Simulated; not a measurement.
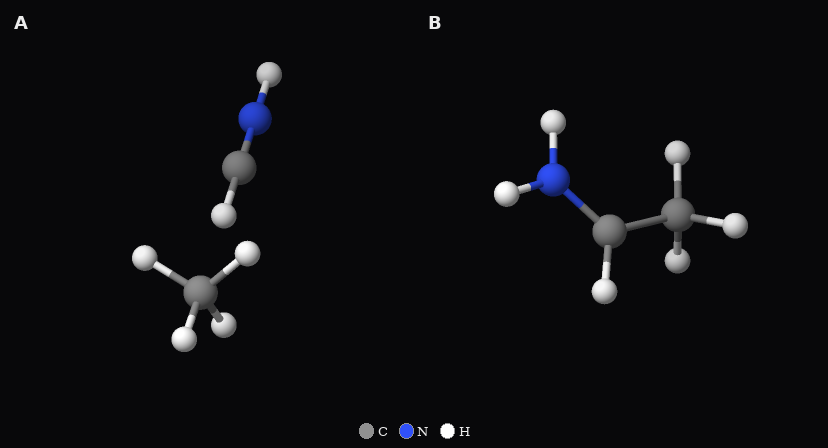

2 stationary structures of one formula. Charge +1, singlet. Geometries: PBE0-D4/def2-TZVP. Electronic energies: RHF-CCSD(T) (frozen core)/def2-TZVPP, without zero-point energy. No frequency run is at hand to confirm each as a minimum. Each is one conformer, not always the lowest.

**Rank them by energy, lowest first.**

B is lowest; A lies 2.130 eV above it.

Give E(B) − E(A) in eV at these levels too: B3LYP-D4/def2-TZVPP; PBE0-D4/def2-TZVP; PBE-D4/def2-TZVPP; r2SCAN-D4/def2-TZVPP; PBE0-D4/def2-TZVPP; RHF-CCSD(T) (frozen core)/def2-TZVPP; ωB97M-V/def2-TZVPP.

| level | E(B) − E(A) (eV) |
| --- | --- |
| B3LYP-D4/def2-TZVPP | −2.293 |
| PBE0-D4/def2-TZVP | −2.528 |
| PBE-D4/def2-TZVPP | −2.407 |
| r2SCAN-D4/def2-TZVPP | −2.442 |
| PBE0-D4/def2-TZVPP | −2.527 |
| RHF-CCSD(T) (frozen core)/def2-TZVPP | −2.130 |
| ωB97M-V/def2-TZVPP | −2.307 |

Cost: 14 timed runs behind this (inputs of 9 atoms) took 1.2 to 24 s of wall time each (median 2.5 s), on 2 threads of Arm Neoverse V1. The hosts were shared, so the times are rough. The program was a development build.
